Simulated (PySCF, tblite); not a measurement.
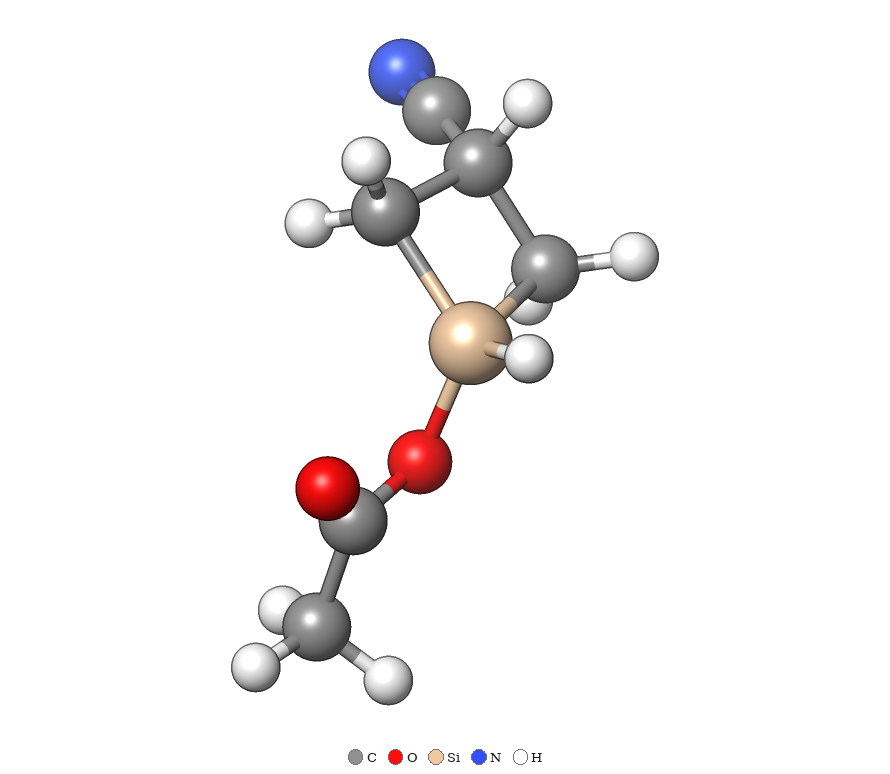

The picture shows a molecular structure as a ball-and-stick model.

The computed structure is the end point of a GFN2-xTB optimisation. A GFN2-xTB frequency run at this geometry shows a minimum.

What does the picture show?

It has 19 atoms: 6 carbon, 9 hydrogen, 1 nitrogen, 2 oxygen and 1 silicon (C₆H₉NO₂Si). As SMILES it reads `CC(=O)O[Si@H]1C[C@@H](C#N)C1`. Independent rings (smallest set): 1 of 4 members. Among its groups: nitrile, Si–H bond, Si–O bond. This geometry has C1 symmetry. Coordination, clear cases only: 2 C tetrahedral; 1 C trigonal planar; 1 O bent; 1 C linear.

The parts below concern this one geometry. Atoms keep their numbers from picture to picture.

### Shape

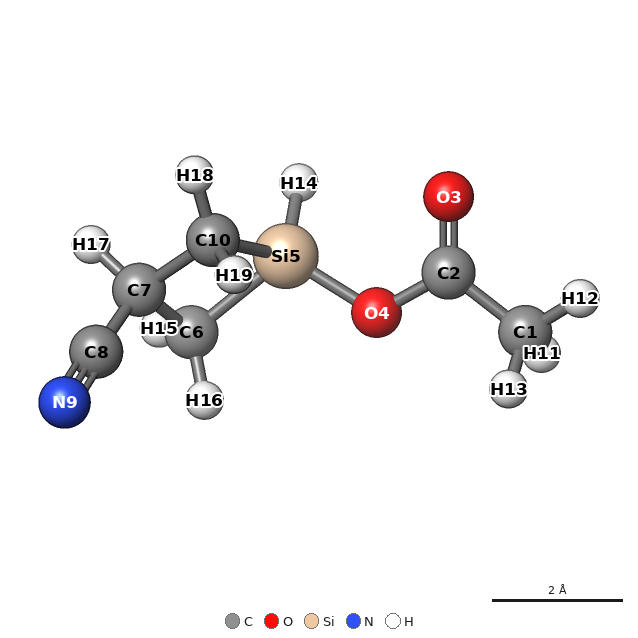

The atoms are numbered. A GFN2-xTB frequency run at this geometry shows a minimum.

List the bonds and their lengths. Leave out bonds to hydrogen.

| bond | length (Å) | order |
| --- | --- | --- |
| C1–C2 | 1.498 | single |
| C2–O3 | 1.200 | double |
| C2–O4 | 1.333 | single |
| O4–Si5 | 1.657 | single |
| Si5–C6 | 1.902 | single |
| Si5–C10 | 1.906 | single |
| C6–C7 | 1.549 | single |
| C7–C8 | 1.434 | single |
| C7–C10 | 1.551 | single |
| C8–N9 | 1.144 | triple |

### Ring current

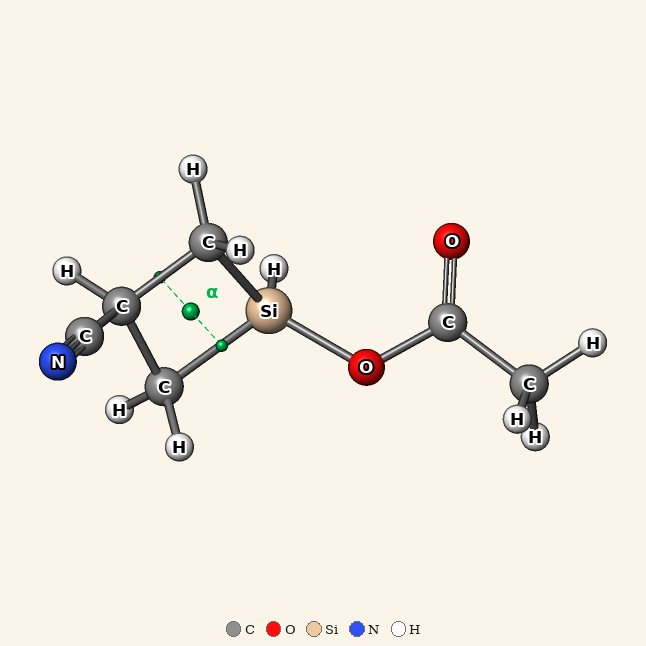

The small points mark where nucleus-independent chemical shifts (NICS) were computed: at the centre of each lettered ring and 1 Å above and below it. A GFN2-xTB frequency run at this geometry shows a minimum. Level of theory: GIAO PBE0/pcSseg-1 NMR shielding, non-relativistic, gas phase (PySCF 2.14.0).

Give NICS(0), NICS(1) and the out-of-plane component NICS(1)zz for each ring (means of the two sides).

```
ring  members  NICS(0)  NICS(1)  NICS(1)zz
   α     C3Si     −0.6     −1.5        3.5
```

Values in ppm.

### Electronic properties

A GFN2-xTB frequency run at this geometry shows a minimum. Level of theory: PBE0/pcSseg-1, gas phase (PySCF 2.14.0).

Computed properties:

- dipole moment: 3.83 D
- HOMO energy (Kohn–Sham orbital): −8.55 eV
- LUMO energy (Kohn–Sham orbital): −0.41 eV
- HOMO–LUMO gap: 8.15 eV

### Quadrupole coupling

A GFN2-xTB frequency run at this geometry shows a minimum. Electric field gradients from the ground-state density, PBE0/pcSseg-1 (PySCF 2.14.0), non-relativistic apart from any core potentials.

Give the largest field-gradient component, the quadrupole coupling constant and the asymmetry for 17O at O3 (Q = −25.6 mb), 17O at O4 (Q = −25.6 mb), 14N at N9 (Q = 20.44 mb).

```csv
atom,V_zz (a.u.),e²qQ/h (MHz),η
O3,−1.607,9.66,0.24
O4,1.327,−7.98,0.08
N9,−0.952,−4.57,0.02
```

### NMR shielding

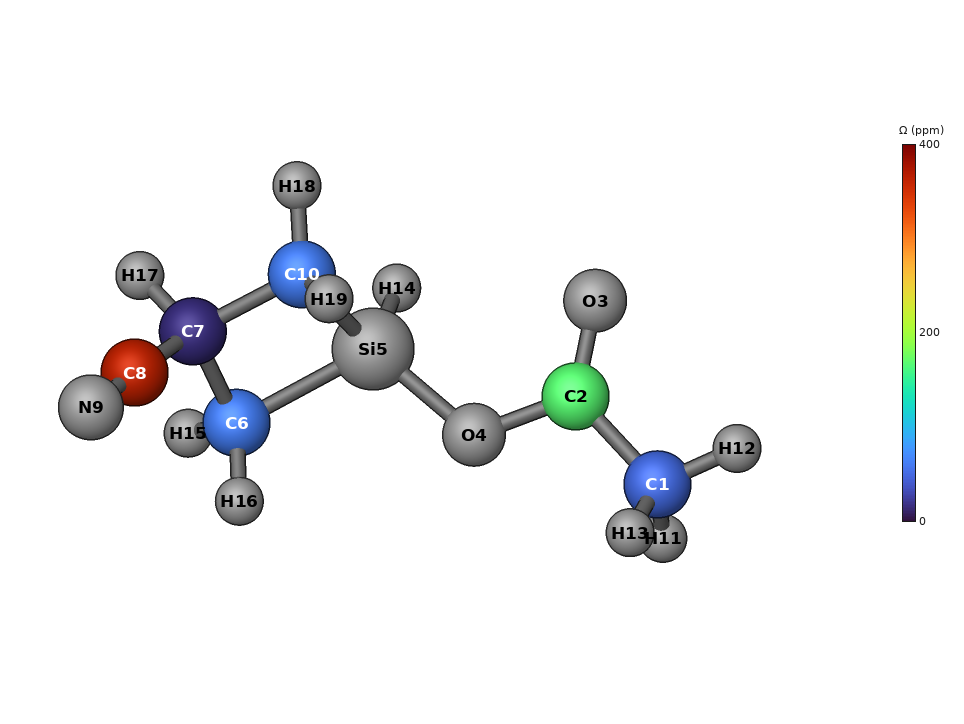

The C atoms are coloured by the span of their shielding tensor. A GFN2-xTB frequency run at this geometry shows a minimum. Level of theory: GIAO PBE0/pcSseg-1 NMR shielding, non-relativistic, gas phase (PySCF 2.14.0). Principal shieldings σ11 ≤ σ22 ≤ σ33, span Ω = σ33 − σ11, skew κ = 3(σiso − σ22)/Ω.

Which C atom has the most anisotropic shielding?

Answer. C8, with a span of 361 ppm.

Give the shielding tensors of the C atoms.

```csv
atom,σ11,σ22,σ33,σiso,Ω,κ
C1,142.4,153.6,194.0,163.4,51.6,0.57
C2,−94.2,47.7,74.3,9.3,168.6,−0.68
C6,128.6,161.0,192.4,160.7,63.7,−0.02
C7,161.2,175.9,178.3,171.8,17.1,−0.72
C8,−63.7,−58.7,297.4,58.3,361.1,0.97
C10,123.6,159.0,186.1,156.2,62.5,−0.13
```

Shieldings and span in ppm.

The geometry is semi-empirical. Around Si such bond lengths and angles can be off by a tenth of an ångström or more and by several degrees, and values that hang on the shape move with them.

Wall-clock with 19 atoms in the input: PBE0/pcSseg-1 NMR shielding in PySCF, 88 s, on one thread of Arm Neoverse N1. The hosts were shared, so times are rough.
